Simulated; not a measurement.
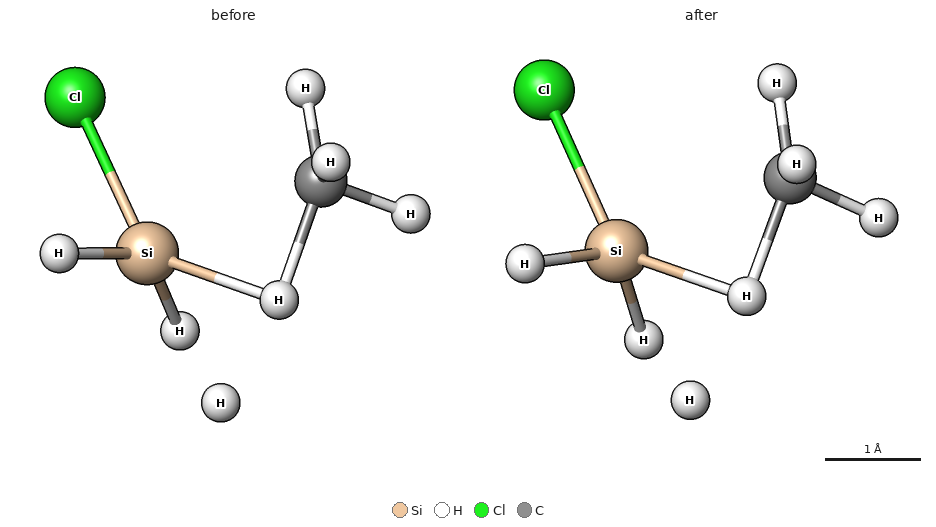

The structure of CH7ClSi before (left) and after (right) a constrained relaxation, at one scale.

A ball-and-stick model, seen at a tilt.

The reaction that was planned forms Si1–C7, H2–H6 and breaks Si1–H2, H6–C7 (atoms numbered from 1 in input order).

Level of theory: RKS PBE0-D4/def2-SVP. Settings: held fixed: the distance between atoms 1 (Si) and 7 (C), the distance between atoms 2 (H) and 6 (H), the distance between atoms 1 (Si) and 2 (H), the distance between atoms 6 (H) and 7 (C), counting from 1; force threshold 0.04 eV/Å; at most 150 steps.

> Describe what moved and what it gained.

After 5 geometry steps the energy has fallen by 2.49 kcal/mol. The largest force component left free by the constraints goes from 0.89 to 0.0083 eV/Å. An H atom moves most after the best rigid fit: 0.11 Å. By element the largest moves are H 0.11 Å, Cl 0.08 Å, C 0.04 Å, Si 0.03 Å. Near-neighbour distances that change, for instance: Cl–Si 2.078 → 2.127 Å, H–Si 1.442 → 1.476 Å, H–Si 1.760 → 1.731 Å, C–H 1.086 → 1.103 Å. Among the angles between lasting bonds that change: H–Si–H 139.4° → 129.3°, H–Si–Cl 98.4° → 102.0°, H–C–H 92.6° → 89.2°. The run took 6.5 s on 4 threads of Arm Neoverse V2, with other jobs on the host.
